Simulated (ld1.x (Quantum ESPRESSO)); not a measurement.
**Sc: pseudopotential generation**

Scandium (Sc, Z = 21), core [Ne] 3s2, reference valence 3p6 3d1 4s2 4p0, valence charge 9. Level asked for: PAW potential, Wu–Cohen, scalar-relativistic, made with ld1.x (Quantum ESPRESSO) 7.5.

## The input
```
 &input
   title='Sc', zed=21., rel=1, dft='WC', iswitch=3,
   config='[Ar] 3d1 4s2 4p0',
   nld=3, rlderiv=3.25, eminld=-4.0, emaxld=5.0, deld=0.02
 /
 &inputp
   pseudotype=3, lpaw=.true., tm=.true., lloc=-1, rcloc=1.30,
   nlcc=.false.,
   which_augfun='BESSEL', rmatch_augfun=1.30,
   file_pseudopw='Sc.UPF', file_wfcaegen='ae.wfc', file_wfcncgen='nc.wfc', file_beta='beta', file_chi='chi', file_wfcusgen='us.wfc'
 /
6
4S  1  0   2.00   0.00  2.50  3.00  0.0
4S  1  0   0.00   2.05  2.50  3.00  0.0
3P  2  1   6.00   0.00  1.85  1.95  0.0
4P  3  1   0.00   0.00  1.85  1.95  0.0
3D  3  2   1.00   0.00  1.20  1.35  0.0
3D  3  2   0.00   1.35  1.20  1.35  0.0
 &test
   configts(1)='3p6 3d1 4s2 4p0'
 /
```

Launched with:
```bash
ld1.x < Sc.in > Sc.out
```

## Log
```
     Program LD1 v.7.5
     --------------------------- All-electron run ----------------------------

     Sc
     scalar relativistic calculation

     atomic number is 21.00
     dft =WC   lsd =0 sic =0 latt =0  beta=0.20 tr2=1.0E-14
     Exchange-correlation= WC
                           (   1   4  11   4   0   0   0)
     mesh =1173 r(mesh) = 100.03074 a.u. xmin = -7.00 dx = 0.01250
     1 Ry =  13.60569312 eV, c = 137.03599908

     n l     nl                  e(Ry)          e(Ha)          e(eV)
     1 0     1S 1( 2.00)      -323.0637      -161.5318     -4395.5052
     2 0     2S 1( 2.00)       -34.8362       -17.4181      -473.9703
     2 1     2P 1( 6.00)       -28.5379       -14.2689      -388.2777
     3 0     3S 1( 2.00)        -4.0349        -2.0174       -54.8976
     3 1     3P 1( 6.00)        -2.4675        -1.2338       -33.5721
     3 2     3D 1( 1.00)        -0.2391        -0.1195        -3.2525
     4 0     4S 1( 2.00)        -0.3083        -0.1541        -4.1943
     4 1     4P 1( 0.00)        -0.1060        -0.0530        -1.4423

     final scf error:  3.4E-15 reached in  32 iterations

     Etot =   -1527.422047 Ry,    -763.711023 Ha,  -20781.635636 eV

     Ekin =    1539.009368 Ry,     769.504684 Ha,   20939.289169 eV
     Encl =   -3629.386408 Ry,   -1814.693204 Ha,  -49380.317687 eV
     Eh   =     639.998168 Ry,     319.999084 Ha,    8707.618670 eV
     Exc  =     -77.043174 Ry,     -38.521587 Ha,   -1048.225789 eV

     normalization and overlap integrals

     s(1S/1S) =  1.000000  <r> =   0.0731  <r2> =    0.0072  r(max) =   0.0476
     s(2S/2S) =  1.000000  <r> =   0.3438  <r2> =    0.1399  r(max) =   0.2845
     s(2P/2P) =  1.000000  <r> =   0.3078  <r2> =    0.1171  r(max) =   0.2329
     s(3S/3S) =  1.000000  <r> =   1.0753  <r2> =    1.3347  r(max) =   0.9213
     s(3P/3P) =  1.000000  <r> =   1.1687  <r2> =    1.6117  r(max) =   0.9685
     s(3D/3D) =  1.000000  <r> =   1.8650  <r2> =    4.7896  r(max) =   1.0974
     s(4S/4S) =  1.000000  <r> =   3.6988  <r2> =   15.7200  r(max) =   3.0971
     s(4P/4P) =  1.000000  <r> =   5.0082  <r2> =   29.4623  r(max) =   4.0268

     ------------------------ End of All-electron run ------------------------

     --------------------- Generating PAW atomic setup --------------------

      Generating local potential from pseudized AE potential:
      Matching radius rcloc =   1.3000

      Local pseudo, rcloc= 1.291 Estimated cut-off energy=    14.70 Ry

      Computing core charge for PAW:

       r > 0.59 : true rho core
       r < 0.59 : rho core = a sin(br)/r    a=  14.07  b=   4.36

      Integrated core pseudo-charge :   4.26
      Wfc-us  4S rcutus= 3.021  Estimated cut-off energy=    13.47 Ry
      Wfc-us  4S rcutus= 3.021  Estimated cut-off energy=    10.13 Ry
      Wfc-us  3P rcutus= 1.926  Estimated cut-off energy=    22.71 Ry
      Wfc-us  4P rcutus= 1.926  Estimated cut-off energy=    42.50 Ry
      Wfc-us  3D rcutus= 1.357  Estimated cut-off energy=    60.89 Ry
      Wfc-us  3D rcutus= 1.357  Estimated cut-off energy=    67.48 Ry

     Required augmentation: BESSEL   radius:    1.300000
     Suggested rho cutoff for augmentation:  58.09 Ry

     Estimated PAW energy = -124.320440 Ryd

     The PAW screened D coefficients
     6.79945    -1.85571     0.00000     0.00000     0.00000     0.00000
    -1.85571     0.96027     0.00000     0.00000     0.00000     0.00000
     0.00000     0.00000    -0.47550     0.44766     0.00000     0.00000
     0.00000     0.00000     0.44766     0.13749     0.00000     0.00000
     0.00000     0.00000     0.00000     0.00000    -0.58239    -0.47659
     0.00000     0.00000     0.00000     0.00000    -0.47659    -0.36768

     The PAW descreened D coefficients (US)
    -4.63909     4.17016     0.00000     0.00000     0.00000     0.00000
     4.17016    -0.28909     0.00000     0.00000     0.00000     0.00000
     0.00000     0.00000     3.59824    -0.32432     0.00000     0.00000
     0.00000     0.00000    -0.32432    -0.64255     0.00000     0.00000
     0.00000     0.00000     0.00000     0.00000     0.59584     0.65222
     0.00000     0.00000     0.00000     0.00000     0.65222     0.73506

     ------------------- End of pseudopotential generation -------------------

     --------------------------- All-electron run ----------------------------

     Sc
     scalar relativistic calculation

     atomic number is 21.00
     dft = SLA  PW   WCX  PBC   lsd =0 sic =0 latt =0  beta=0.20 tr2=1.0E-14
     Exchange-correlation=  SLA  PW   WCX  PBC
                           (   1   4  11   4   0   0   0)
     mesh =1173 r(mesh) = 100.03074 a.u. xmin = -7.00 dx = 0.01250
     1 Ry =  13.60569312 eV, c = 137.03599908

     n l     nl                  e(Ry)          e(Ha)          e(eV)
     1 0     1S 1( 2.00)      -323.0637      -161.5318     -4395.5052
     2 0     2S 1( 2.00)       -34.8362       -17.4181      -473.9703
     2 1     2P 1( 6.00)       -28.5379       -14.2689      -388.2777
     3 0     3S 1( 2.00)        -4.0349        -2.0174       -54.8976
     3 1     3P 1( 6.00)        -2.4675        -1.2338       -33.5721
     3 2     3D 1( 1.00)        -0.2391        -0.1195        -3.2525
     4 0     4S 1( 2.00)        -0.3083        -0.1541        -4.1943
     4 1     4P 1( 0.00)        -0.1060        -0.0530        -1.4423

     final scf error:  3.4E-15 reached in  32 iterations

     Etot =   -1527.422047 Ry,    -763.711023 Ha,  -20781.635636 eV

     Ekin =    1539.009368 Ry,     769.504684 Ha,   20939.289169 eV
     Encl =   -3629.386408 Ry,   -1814.693204 Ha,  -49380.317687 eV
     Eh   =     639.998168 Ry,     319.999084 Ha,    8707.618670 eV
     Exc  =     -77.043174 Ry,     -38.521587 Ha,   -1048.225789 eV

     normalization and overlap integrals

     s(1S/1S) =  1.000000  <r> =   0.0731  <r2> =    0.0072  r(max) =   0.0476
     s(2S/2S) =  1.000000  <r> =   0.3438  <r2> =    0.1399  r(max) =   0.2845
     s(2P/2P) =  1.000000  <r> =   0.3078  <r2> =    0.1171  r(max) =   0.2329
     s(3S/3S) =  1.000000  <r> =   1.0753  <r2> =    1.3347  r(max) =   0.9213
     s(3P/3P) =  1.000000  <r> =   1.1687  <r2> =    1.6117  r(max) =   0.9685
     s(3D/3D) =  1.000000  <r> =   1.8650  <r2> =    4.7896  r(max) =   1.0974
     s(4S/4S) =  1.000000  <r> =   3.6988  <r2> =   15.7200  r(max) =   3.0971
     s(4P/4P) =  1.000000  <r> =   5.0082  <r2> =   29.4623  r(max) =   4.0268

     ------------------------ End of All-electron run ------------------------

     Computing logarithmic derivative in   3.23571

       Warning: n=1, l=0 expected 0 nodes, found 1
       Setting wfc to zero for this iteration
       (This warning will only be printed once per wavefunction)

       Zero norm: self consistency problem; state:  3 (l=  0, j=0.0)

       Warning: n=2, l=1 expected 0 nodes, found 1
       Setting wfc to zero for this iteration
       (This warning will only be printed once per wavefunction)

       Zero norm: self consistency problem; state:  1 (l=  1, j=0.0)
       Zero norm: self consistency problem; state:  3 (l=  0, j=0.0)
       Zero norm: self consistency problem; state:  3 (l=  0, j=0.0)

       Warning: n=3, l=2 expected 0 nodes, found 1
       Setting wfc to zero for this iteration
       (This warning will only be printed once per wavefunction)

       Zero norm: self consistency problem; state:  3 (l=  0, j=0.0)
       Zero norm: self consistency problem; state:  3 (l=  0, j=0.0)
       Zero norm: self consistency problem; state:  3 (l=  0, j=0.0)
       Zero norm: self consistency problem; state:  3 (l=  0, j=0.0)
       Zero norm: self consistency problem; state:  3 (l=  0, j=0.0)
       Zero norm: self consistency problem; state:  3 (l=  0, j=0.0)
       Zero norm: self consistency problem; state:  3 (l=  0, j=0.0)
       Zero norm: self consistency problem; state:  3 (l=  0, j=0.0)
       Zero norm: self consistency problem; state:  3 (l=  0, j=0.0)
       Zero norm: self consistency problem; state:  3 (l=  0, j=0.0)
       Zero norm: self consistency problem; state:  3 (l=  0, j=0.0)
       Zero norm: self consistency problem; state:  3 (l=  0, j=0.0)
       Zero norm: self consistency problem; state:  3 (l=  0, j=0.0)
       Zero norm: self consistency problem; state:  3 (l=  0, j=0.0)
       Zero norm: self consistency problem; state:  3 (l=  0, j=0.0)
       Zero norm: self consistency problem; state:  3 (l=  0, j=0.0)
       Zero norm: self consistency problem; state:  3 (l=  0, j=0.0)
       Zero norm: self consistency problem; state:  3 (l=  0, j=0.0)
       Zero norm: self consistency problem; state:  3 (l=  0, j=0.0)
       Zero norm: self consistency problem; state:  3 (l=  0, j=0.0)
       Zero norm: self consistency problem; state:  3 (l=  0, j=0.0)
       Zero norm: self consistency problem; state:  3 (l=  0, j=0.0)
       Zero norm: self consistency problem; state:  3 (l=  0, j=0.0)
       Zero norm: self consistency problem; state:  3 (l=  0, j=0.0)
       Zero norm: self consistency problem; state:  3 (l=  0, j=0.0)
       Zero norm: self consistency problem; state:  3 (l=  0, j=0.0)
       Zero norm: self consistency problem; state:  3 (l=  0, j=0.0)
       Zero norm: self consistency problem; state:  3 (l=  0, j=0.0)
       Zero norm: self consistency problem; state:  3 (l=  0, j=0.0)
       Zero norm: self consistency problem; state:  3 (l=  0, j=0.0)
       Zero norm: self consistency problem; state:  3 (l=  0, j=0.0)
       Zero norm: self consistency problem; state:  3 (l=  0, j=0.0)
       Zero norm: self consistency problem; state:  3 (l=  0, j=0.0)
       Zero norm: self consistency problem; state:  3 (l=  0, j=0.0)
       Zero norm: self consistency problem; state:  3 (l=  0, j=0.0)
       Zero norm: self consistency problem; state:  3 (l=  0, j=0.0)
       Zero norm: self consistency problem; state:  3 (l=  0, j=0.0)
       Zero norm: self consistency problem; state:  3 (l=  0, j=0.0)
       Zero norm: self consistency problem; state:  3 (l=  0, j=0.0)
       Zero norm: self consistency problem; state:  3 (l=  0, j=0.0)
       Zero norm: self consistency problem; state:  3 (l=  0, j=0.0)

 %%%%%%%%%%%%%%%%%%%%%%%%%%%%%%%%%%%%%%%%%%%%%%%%%%%%%%%%%%%%%%%%%%%%%%%%%%%%%%
     Error in routine run_pseudo (1):
     Errors in PS-KS equation
 %%%%%%%%%%%%%%%%%%%%%%%%%%%%%%%%%%%%%%%%%%%%%%%%%%%%%%%%%%%%%%%%%%%%%%%%%%%%%%

     stopping ...
```

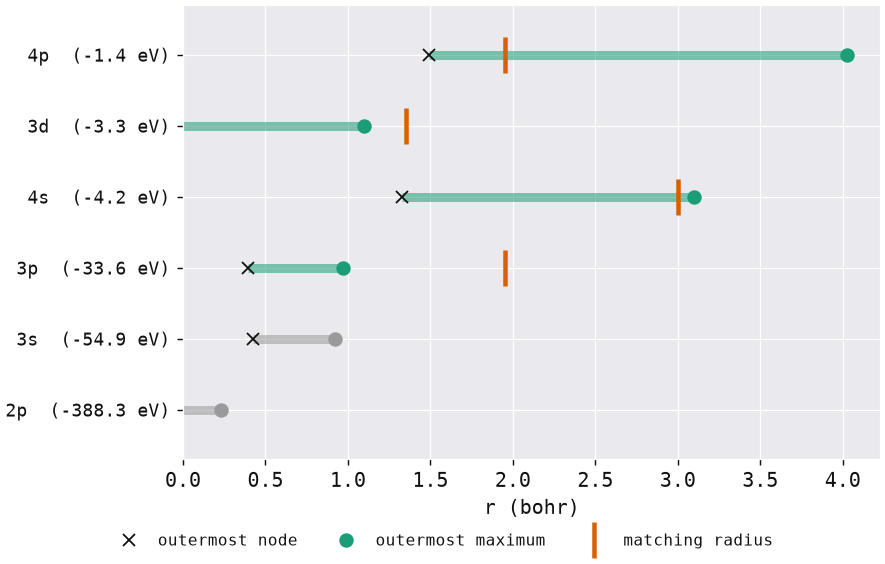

Outer shells of the all-electron reference atom: each bar runs from the outermost node (or the nucleus) to the outermost maximum of u(r); the tick is the radius chosen for the pseudo-wave. Shells without a tick have no pseudo-wave of their own. Levels, nodes and maxima are from ld1.x, scalar-relativistic.

- Radii against the shells: 3p: 1.95 bohr, outside the maximum; 4s: 3.00 bohr, between node and maximum; 3d: 1.35 bohr, outside the maximum; 4p: 1.95 bohr, between node and maximum.

## What the run reported

```
 quantity                      value
  outcome        ended with an error
 hardware  1 CPU thread, shared host
wall time                     0.84 s
```

## What went wrong

The generator stopped with the message “run_pseudo: Errors in PS-KS equation”. In words: the pseudo-atom solver did not find the valence states with the expected number of nodes, which is the usual sign of a ghost state.
